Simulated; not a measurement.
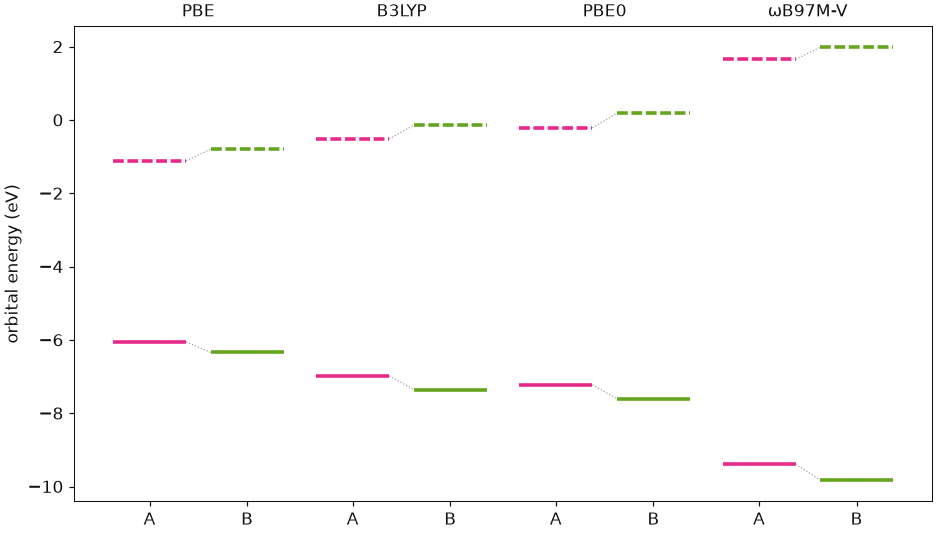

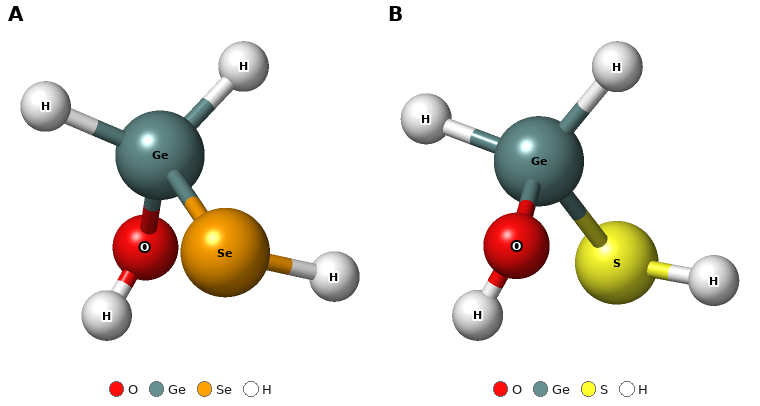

One change: A, GeH₄SeO (SMILES [OH][GeH2][SeH]), becomes B, GeH₄SO (SMILES [OH][GeH2][SH]). SeH on Ge is replaced by SH. HOMO (solid) and LUMO (dashed) computed in def2-TZVPP at PBE0-D4/def2-TZVP geometries, both minima by their frequencies, gas phase. Empty levels above zero depend strongly on the basis.

Q: What does the change do to HOMO and LUMO?

A: PBE: the HOMO falls by 0.29 eV, the LUMO rises by 0.32 eV, and the separation goes from 4.94 to 5.54 eV. B3LYP: the HOMO falls by 0.37 eV, the LUMO rises by 0.37 eV, and the separation goes from 6.47 to 7.21 eV. PBE0: the HOMO falls by 0.39 eV, the LUMO rises by 0.40 eV, and the separation goes from 7.01 to 7.79 eV. ωB97M-V: the HOMO falls by 0.43 eV, the LUMO rises by 0.32 eV, and the separation goes from 11.05 to 11.80 eV.

Q: Do the functionals agree on the effect?

A: They agree on the direction for both levels; the HOMO shift lies between −0.43 and −0.29 eV and the LUMO shift between 0.32 and 0.40 eV, while the separations themselves differ by up to 6.3 eV between functionals.
